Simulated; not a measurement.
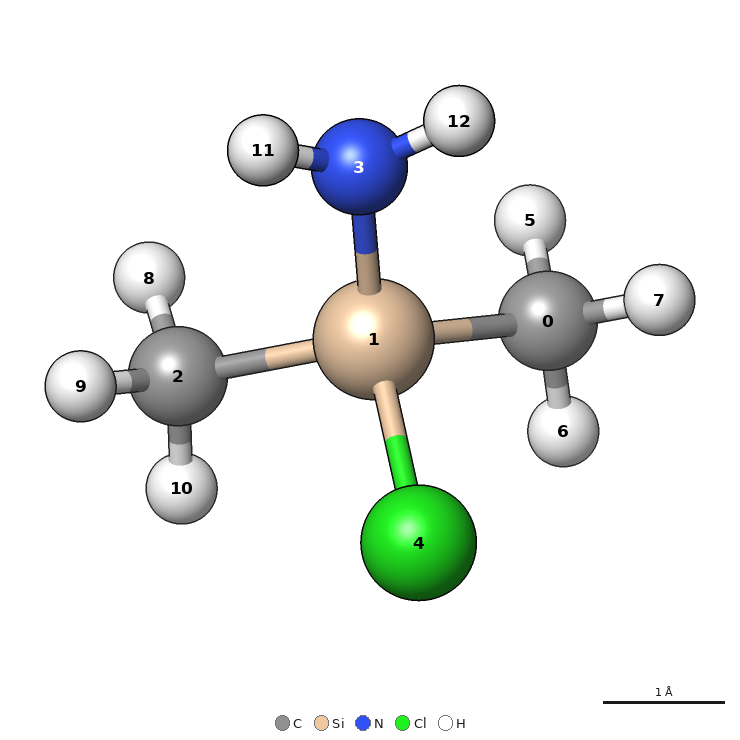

The picture shows the input geometry. Atoms are numbered from 0, in the order of the input.

The calculation was set up as follows.

```yaml
crystal:
  periodic: [false, false, false]
  atoms:
    - {symbol: C, position_ang: [-1.670064, 0.063941, -0.397237]}
    - {symbol: Si, position_ang: [0.164794, 0.269255, -0.204942]}
    - {symbol: C, position_ang: [1.102103, -1.323870, -0.033876]}
    - {symbol: N, position_ang: [0.472403, 1.243163, 1.167069]}
    - {symbol: Cl, position_ang: [0.837443, 1.148377, -1.979449]}
    - {symbol: H, position_ang: [-2.091540, -0.446366, 0.472248]}
    - {symbol: H, position_ang: [-1.899876, -0.519574, -1.291085]}
    - {symbol: H, position_ang: [-2.161882, 1.034379, -0.499552]}
    - {symbol: H, position_ang: [0.761443, -1.876049, 0.845394]}
    - {symbol: H, position_ang: [2.173525, -1.136108, 0.070620]}
    - {symbol: H, position_ang: [0.960285, -1.950036, -0.917093]}
    - {symbol: H, position_ang: [1.420923, 1.361637, 1.487427]}
    - {symbol: H, position_ang: [-0.048958, 2.096454, 1.295276]}
basis:
  gaussian: {orbitals: def2-SVP}
hamiltonian: {xc: {name: revPBE}, dispersion: d4}
md: {timestep: 0.5 fs, n_steps: 20, ensemble: nve, temperature: 300, initial_velocities: maxwell_boltzmann, seed: 612}
```

Command:

```sh
dft run in.yaml --threads 4 --pin off --events-out ev --progress --plain --max-ram 10444MiB
```

Result (its end):

```
mean field -24083.30096910 eV, -885.0449863666 hartree, gradient 2.2e-5 eV, S^2 0.000000; 1 other end points of the search recorded, 0 dependent functions left out
the calculation of the forces begins
reference -24083.30101537 eV, -885.0449880672 hartree; 29, 29 occupied and 89, 89 virtual orbitals, 1343 factors
md step    20: t =    10.00 fs  T =   175.3 K  F+E_penalty+E_count = -24084.20041293 eV  E_kin = 0.249288 eV  conserved = -24083.95112503 eV  (29 SCF iters, 3 dispersion substeps)
Total energy: -24084.20045920 eV, -885.0780420183 hartree
Atom 0 at    -1.680415     0.099435    -0.380088 Å, force     0.160493    -0.820623    -0.725529 eV/Å
Atom 1 at     0.173732     0.281085    -0.205867 Å, force    -0.137074    -1.139721    -0.184593 eV/Å
Atom 2 at     1.130657    -1.344423    -0.003776 Å, force    -1.425200    -0.052453    -1.201793 eV/Å
Atom 3 at     0.457453     1.228743     1.144083 Å, force    -0.399698     0.413904     0.729675 eV/Å
Atom 4 at     0.835514     1.148624    -1.987608 Å, force     0.204141     0.160168    -0.508636 eV/Å
Atom 5 at    -2.129513    -0.455391     0.463356 Å, force     0.060617    -0.219870     0.057304 eV/Å
Atom 6 at    -1.776153    -0.503260    -1.330839 Å, force    -0.425786     0.333581     0.495707 eV/Å
Atom 7 at    -2.244655     1.037537    -0.474182 Å, force     0.026799     0.333558    -0.229067 eV/Å
Atom 8 at     0.871814    -1.946033     0.866895 Å, force    -0.041985    -0.042247     0.705916 eV/Å
Atom 9 at     2.186585    -1.191593    -0.104456 Å, force     1.317613     0.257434     0.200271 eV/Å
Atom 10 at     0.874482    -1.986009    -0.875385 Å, force    -0.051012     0.011364    -0.084426 eV/Å
Atom 11 at     1.307384     1.299296     1.655671 Å, force     1.078119     0.103608     0.511790 eV/Å
Atom 12 at    -0.166364     1.993857     1.331294 Å, force    -0.367028     0.661298     0.233381 eV/Å
Dipole moment:    -0.085125    -0.037849     0.450659 e Å
```

The calculation finished and met its thresholds.

Timing: the run behind this (13 atoms in its input) took 31 s of wall time on 4 threads of Arm Neoverse V1. The host was shared, and the program was a development build.
